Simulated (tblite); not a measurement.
# C6H16AlP: frequency calculation

The run: frequency calculation of C6H16AlP. Method and program: GFN2-xTB harmonic vibrations, gas phase (tblite 0.8.0).

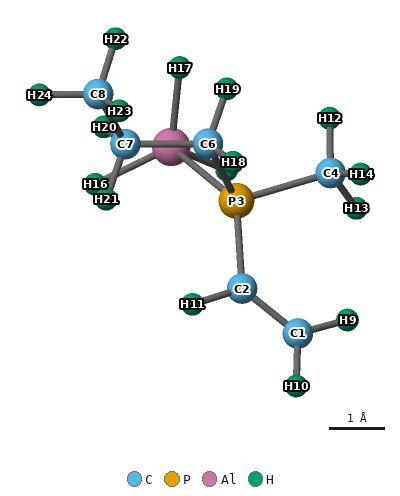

Fig. 1: The structure (ball-and-stick view, seen at a tilt; atoms are numbered from 1 in the order of the input). Sticks mark near contacts.

## The input
```
{"job": {"kind": "ir", "xc": "GFN2-xTB", "basis": "xTB"}, "charge": 0, "multiplicity": 1}
C      2.192501    -2.210873    -1.017231
C      1.151054    -1.394744    -1.057861
P      0.890497     0.054220    -0.005931
C      1.906246    -0.263524     1.480063
Al     0.943987     2.520386    -0.275707
C     -0.814837    -0.267272     0.614186
C     -1.825410     0.315871    -0.369983
C     -3.255281     0.159691     0.129996
H      2.985962    -2.096404    -0.298171
H      2.294044    -3.033563    -1.706892
H      0.381718    -1.522804    -1.811202
H      1.713222     0.552089     2.177594
H      2.960744    -0.237562     1.210974
H      1.657928    -1.219394     1.939747
H      2.489145     2.711236    -0.065649
H      0.315315     2.727604    -1.696267
H      0.031843     2.753048     0.994042
H     -0.976198    -1.338396     0.770756
H     -0.903375     0.245085     1.576402
H     -1.589052     1.378597    -0.507597
H     -1.721921    -0.174320    -1.341635
H     -3.382371     0.667599     1.083197
H     -3.499777    -0.892530     0.266602
H     -3.957720     0.585721    -0.581478
```

The first line tells a small driver script what to run in tblite; the rest is the geometry in Å.

Machine: 1 CPU thread, shared host.

Launch command:
```bash
OMP_NUM_THREADS=1 python <driver script> task.json out
```

## What the program printed
```
mode    cm-1     km/mol
  1      47.4      0.86
  2      53.7      0.77
  3      61.7      0.49
  4      77.7      0.03
  5      84.9      0.11
  6     145.5      0.30
  7     166.4      0.10
  8     169.4      0.10
  9     198.8      0.34
 10     219.3      0.26
 11     236.1      0.08
 12     266.3      0.41
 13     280.0      0.24
 14     348.5      1.81
 15     378.3      5.28
 16     401.2      8.24
 17     406.3      0.92
 18     551.6     33.30
 19     680.7      2.05
 20     731.7    780.60
 21     739.8    123.71
 22     748.4     94.04
 23     753.6    197.66
 24     758.0    210.36
 25     783.7    138.41
 26     846.5     14.05
 27     865.1     34.53
 28     873.2     11.32
 29     896.7     21.17
 30     943.9      1.90
 31     994.2     12.43
 32     999.0     16.60
 33    1010.4      7.26
 34    1082.1      3.92
 35    1111.3     12.38
 36    1204.1      0.71
 37    1212.4      0.67
 38    1238.2      4.19
 39    1262.4      0.36
 40    1301.2      6.21
 41    1333.1      0.30
 42    1394.8      0.66
 43    1414.4      2.32
 44    1417.6      1.82
 45    1429.3      2.44
 46    1440.0      6.85
 47    1471.5      0.12
 48    1499.8      3.79
 49    1501.7      3.03
 50    1619.2    276.28
 51    1652.6      1.83
 52    1663.6    212.63
 53    1678.8    400.18
 54    2910.7     20.26
 55    2929.0     34.23
 56    2942.5      8.29
 57    2962.4     30.06
 58    2984.9      1.65
 59    2991.7      8.41
 60    3007.9      6.83
 61    3019.4     13.18
 62    3023.0     40.96
 63    3039.3     32.07
 64    3047.4     27.82
 65    3091.5     14.91
 66    3120.6     23.16
```

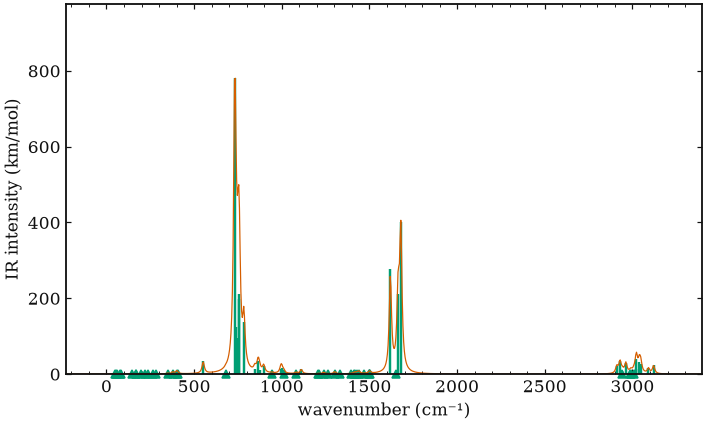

Fig. 2: Harmonic infrared spectrum, unscaled: sticks (degenerate modes added up, dark ones marked on the axis) with a Lorentzian envelope of 16 cm⁻¹ full width, scaled to the tallest stick. 66 modes from 47 to 3121 cm⁻¹, none imaginary. The strongest line is at 732 cm⁻¹ (781 km/mol).

## Results in brief

```json
{"quantity": "outcome", "value": "converged"}
{"quantity": "total energy", "value": "−668.8329 eV"}
{"quantity": "zero-point energy", "value": "119.6790 kcal/mol"}
{"quantity": "wall time", "value": "1.2 s"}
{"quantity": "peak memory", "value": "0.18 GiB"}
```

Hardware: one thread of Arm Neoverse V1. The machine was shared with other jobs.
